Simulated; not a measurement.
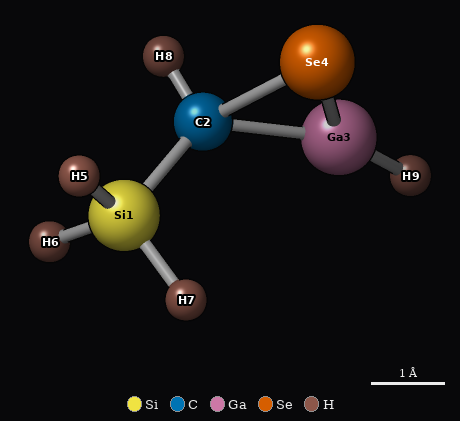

Starting structure of CH₅GaSeSi. Style: ball-and-stick. Shown at a tilt.

The start comes from GFN2-xTB.

Computed with RKS PBE0-D4/def2-TZVP.

Input
```yaml
crystal:
  periodic: [false, false, false]
  atoms:
    - {symbol: Si, position_ang: [-0.247680, 1.218280, -0.771640]}
    - {symbol: C, position_ang: [-0.472320, -0.469790, 0.064480]}
    - {symbol: Ga, position_ang: [0.687570, -1.319260, 1.441610]}
    - {symbol: Se, position_ang: [0.964310, -1.971950, -0.734470]}
    - {symbol: H, position_ang: [-0.373000, 1.132490, -2.227080]}
    - {symbol: H, position_ang: [-1.316500, 2.050870, -0.203690]}
    - {symbol: H, position_ang: [1.075260, 1.737560, -0.392050]}
    - {symbol: H, position_ang: [-1.441220, -0.934910, -0.126210]}
    - {symbol: H, position_ang: [1.123580, -1.443290, 2.949050]}
basis:
  gaussian: {orbitals: def2-TZVP}
hamiltonian: {xc: pbe0, dispersion: d4}
relax: {f_tol: 0.005, max_steps: 150}
```

Command:
```bash
dft run in.yaml --threads 4 --pin off --events-out ev --progress --plain --max-ram 10444MiB
```

**Where does the relaxation end?**

The largest moves after the best rigid fit, 0.13 Å, are those of C2 and H9. By element the largest moves are H 0.13 Å, C 0.12 Å, Ga 0.11 Å, Si 0.09 Å, Se 0.08 Å. Some distances before and after: C2–Se4 2.227 → 2.066 Å, C2–Ga3 1.991 → 1.939 Å, Si1–C2 1.897 → 1.851 Å, Ga3–H9 1.574 → 1.533 Å. Among the angles between lasting bonds that change: C2–Ga3–H9 149.0° → 156.6°, Se4–C2–H8 102.9° → 110.2°, Si1–C2–Ga3 128.0° → 121.5°. After 7 accepted moves (8 points after the start) the energy has fallen by 0.193 eV. Largest force component: 1.2 eV/Å at the start, 0.0012 eV/Å at the end. The line search rejected the trial step at point 7 of the run, counted from 0. The run took 36 s on 4 threads of AMD EPYC 7R13, on a shared host.

History of the run:

```json
{"step": "0", "E − E(0), eV": "0.0000", "largest force component, eV/Å": "1.2396", "note": ""}
{"step": "1", "E − E(0), eV": "-0.1556", "largest force component, eV/Å": "0.4587", "note": ""}
{"step": "2", "E − E(0), eV": "-0.1734", "largest force component, eV/Å": "0.5384", "note": ""}
{"step": "3", "E − E(0), eV": "-0.1888", "largest force component, eV/Å": "0.2007", "note": ""}
{"step": "4", "E − E(0), eV": "-0.1901", "largest force component, eV/Å": "0.0575", "note": ""}
{"step": "5", "E − E(0), eV": "-0.1925", "largest force component, eV/Å": "0.0294", "note": ""}
{"step": "6", "E − E(0), eV": "-0.1926", "largest force component, eV/Å": "0.0056", "note": ""}
{"step": "7", "E − E(0), eV": "-0.1926", "largest force component, eV/Å": "0.0217", "note": "rejected"}
{"step": "8", "E − E(0), eV": "-0.1927", "largest force component, eV/Å": "0.0012", "note": ""}
```

Final geometry:

```xyz
9

Si   -0.2460    1.1406   -0.7208
C    -0.4711   -0.5588   -0.0230
Ga    0.6421   -1.2157    1.4226
Se    0.9313   -1.8983   -0.7360
H    -0.3350    1.1500   -2.2066
H    -1.2849    2.0602   -0.1741
H     1.0944    1.6557   -0.3278
H    -1.4696   -0.9839   -0.1009
H     1.1389   -1.3499    2.8665
```

The end point in the same view:

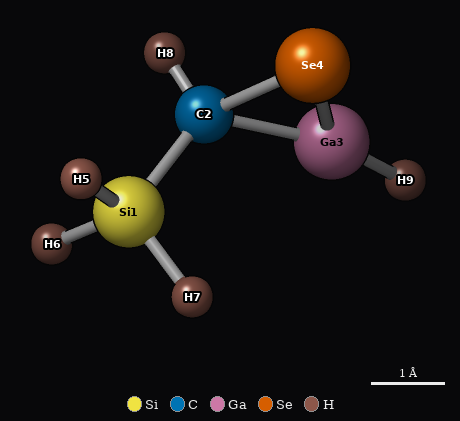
